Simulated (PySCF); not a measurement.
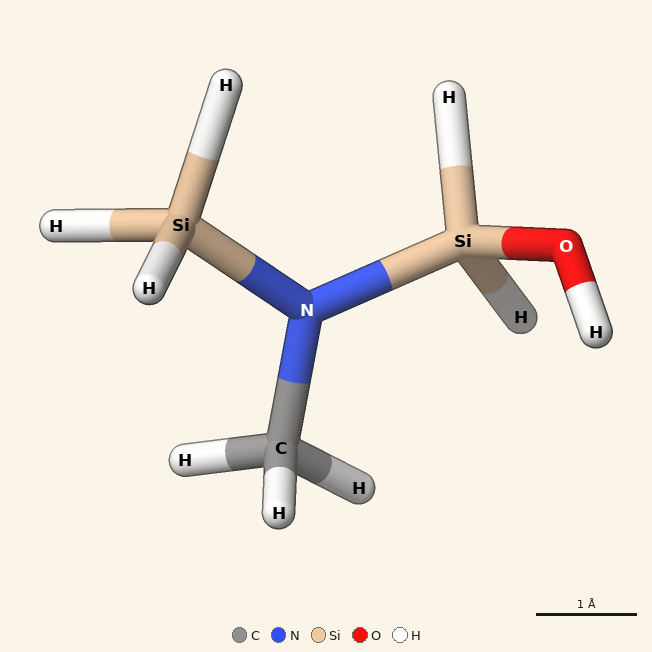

A stick model of a molecule.

Count the atoms of each element.

CH9NOSi2, 14 atoms: 1 carbon, 9 hydrogen, 1 nitrogen, 1 oxygen and 2 silicon.

Describe its rings.

It has no ring.

How many bonds of each kind are drawn?

5 Si–H, 3 C–H, 2 N–Si, 1 C–N, 1 O–Si, 1 O–H.

The parts below concern this one geometry. Atoms keep their numbers from picture to picture. Computed geometry: PBE0-D3(BJ)/def2-SVP optimisation. No frequency run is at hand to confirm it as a minimum.

**Symmetry**

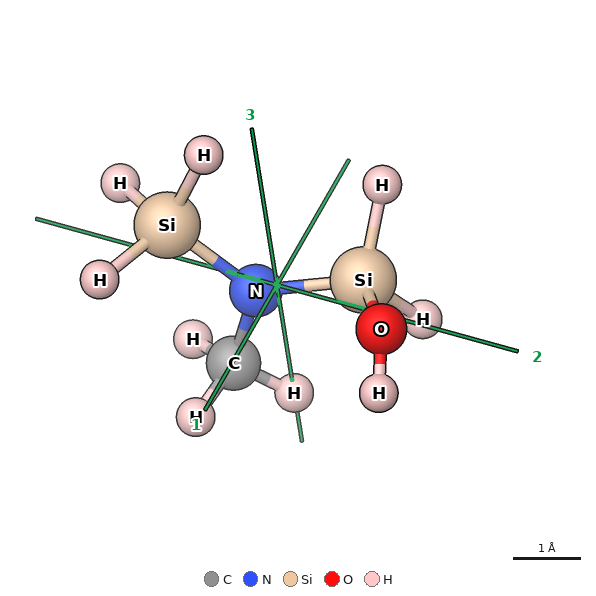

The three principal axes of inertia are drawn and numbered. Distant atoms are faded towards the background colour. No frequency run is at hand to confirm it as a minimum. Masses are those of the most abundant isotopes; constants are for the rigid equilibrium geometry.

Which line is the a axis (least moment of inertia), which b and which c?

a is line 2, b is line 3, c is line 1; the moments are 113, 260, 317 u Å².

Classify the rotor and give the rotational constants (MHz).

An asymmetric top (C1): A = 4459, B = 1946, C = 1592 MHz. Ray's parameter κ is −0.75, nearer the prolate limit.

**Levels of theory compared**

No frequency run is at hand to confirm it as a minimum. Program: PySCF 2.14.0.

Compare polarisability (bohr³) at these levels: B3LYP/def2-SVPD; BHandHLYP/def2-SVPD; CAM-B3LYP/def2-SVPD; HF/def2-SVPD; LC-wPBE/def2-SVPD; LDA/def2-SVPD; PBE/def2-SVPD; PBE0/6-31G*; PBE0/def2-SVPD; ωB97X-D/def2-SVPD.

| level | polarisability (bohr³) |
| --- | --- |
| B3LYP/def2-SVPD | 78.5 |
| BHandHLYP/def2-SVPD | 74.8 |
| CAM-B3LYP/def2-SVPD | 77.2 |
| HF/def2-SVPD | 70.7 |
| LC-wPBE/def2-SVPD | 75.5 |
| LDA/def2-SVPD | 83.8 |
| PBE/def2-SVPD | 82.0 |
| PBE0/6-31G* | 62.0 |
| PBE0/def2-SVPD | 78.0 |
| ωB97X-D/def2-SVPD | 77.2 |

**NMR shielding**

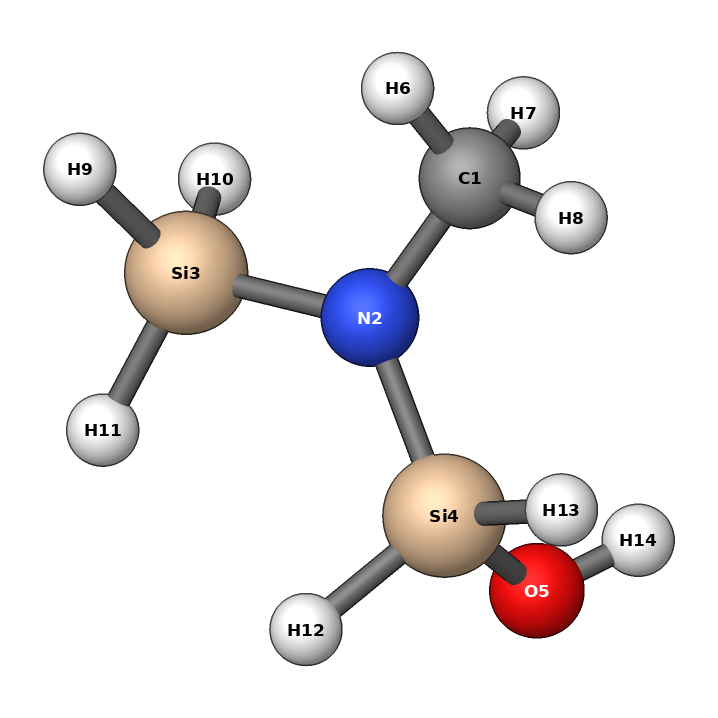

No frequency run is at hand to confirm it as a minimum. Level of theory: GIAO KT2/pcSseg-1 NMR shielding, non-relativistic, gas phase (PySCF 2.14.0). Principal shieldings σ11 ≤ σ22 ≤ σ33, span Ω = σ33 − σ11, skew κ = 3(σiso − σ22)/Ω.

Give the shielding tensors of the C atoms.

| atom | σ11 | σ22 | σ33 | σiso | Ω | κ |
| --- | --- | --- | --- | --- | --- | --- |
| C1 | 120.8 | 127.1 | 185.6 | 144.5 | 64.8 | 0.81 |

Shieldings and span in ppm.

**Dipole moment**

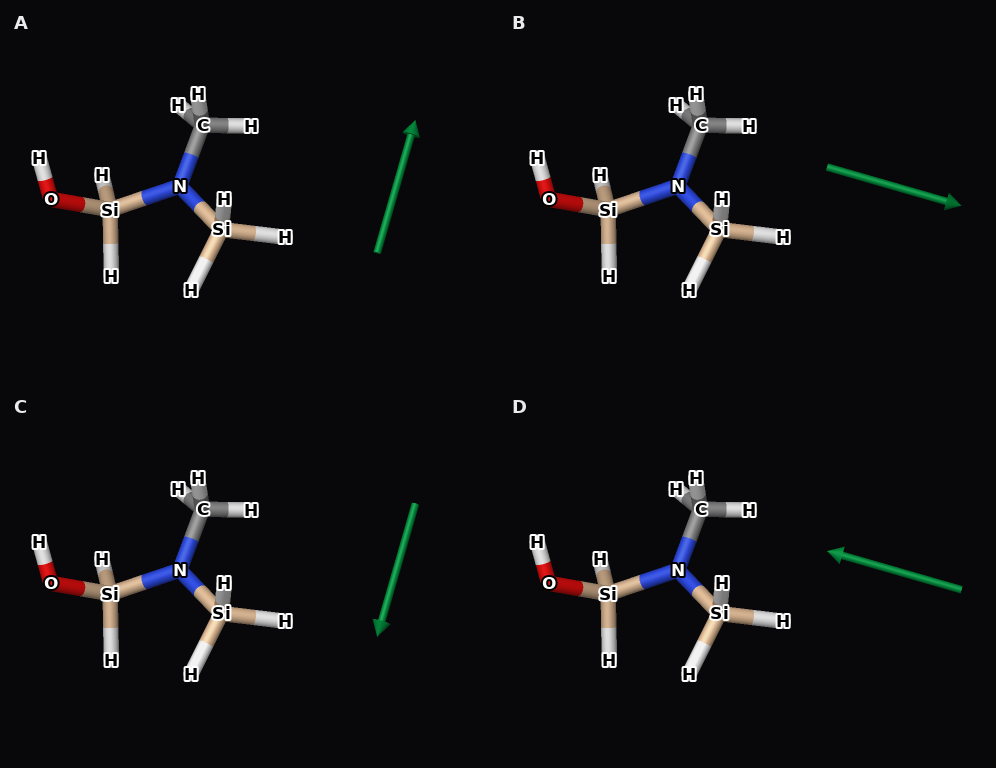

The same molecule four times, each with an arrow. No frequency run is at hand to confirm it as a minimum. Properties computed with HF/pcSseg-1, gas phase (PySCF 2.14.0).

Which arrow points along the dipole moment, from the negative to the positive end?

A. The dipole moment is 2.35 D.

Cost: 13 timed runs behind this (inputs of 14 atoms) took 5.4 s to 1.7 min of wall time each (median 36 s), on one thread of Intel Xeon Platinum 8488C. For example: HF/pcSseg-1 NMR shielding, 5.4 s; TDDFT HF/def2-SVPD, 12 s; TDDFT PBE0/def2-SVPD, 36 s; TDDFT B3LYP/def2-SVPD, 37 s; TDDFT PBE/def2-SVPD, 46 s; PBE0-D3(BJ)/def2-SVP geometry optimisation, 1.7 min. The times give a sense of scale, and aren't a controlled comparison. The hosts were shared with other jobs, which can slow a run.
